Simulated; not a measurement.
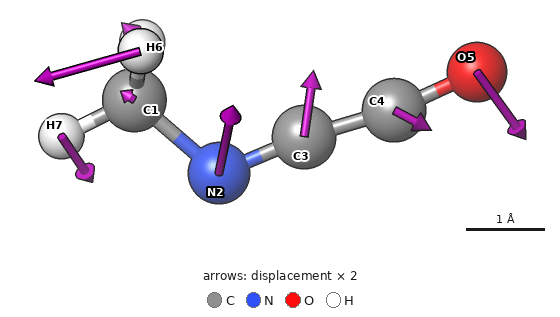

A relaxation of C$_{3}$H$_{3}$NO (coarse preliminary run). The starting structure is drawn; purple arrows show the displacements, magnified 2 times. The two geometries are superimposed by the best rigid fit.

Style: ball-and-stick. Shown face on.

The start comes from a force field.

The calculation used RKS PBE-D4/def2-SVP. Set-up: force threshold 0.03 eV/Å; at most 200 steps.

### What did the optimiser do to the structure, and how much energy did it gain?

An H atom moves most after the best rigid fit: 0.72 Å. By element the largest moves are H 0.72 Å, N 0.69 Å, O 0.61 Å, C 0.44 Å. Near-neighbour distances that change, for instance: C–C 1.210 → 1.361 Å, C–N 1.188 → 1.270 Å, C–H 1.047 → 1.112 Å, C–H 1.137 → 1.112 Å. Among the angles between lasting bonds that change: N–C–C 172.9° → 137.9°, C–C–O 170.8° → 155.1°, N–C–H 108.6° → 115.1°. Among other motions, groups turn about C–N by about 60°. After 12 accepted moves (13 points after the start) the energy has fallen by 97.7 kJ/mol. Largest force component: 5.9 eV/Å at the start, 0.005 eV/Å at the end. The line search rejected the trial step at point 10 of the run, counted from 0.

Time and hardware: a run of the calculation behind this (8 atoms in its input) took 18 s of wall time on 2 threads of Arm Neoverse V1. Command: `dft run in.yaml --threads 2 --pin off --events-out ev --progress --plain --max-ram 4352MiB`. The host was shared with other jobs. The program was a development build.
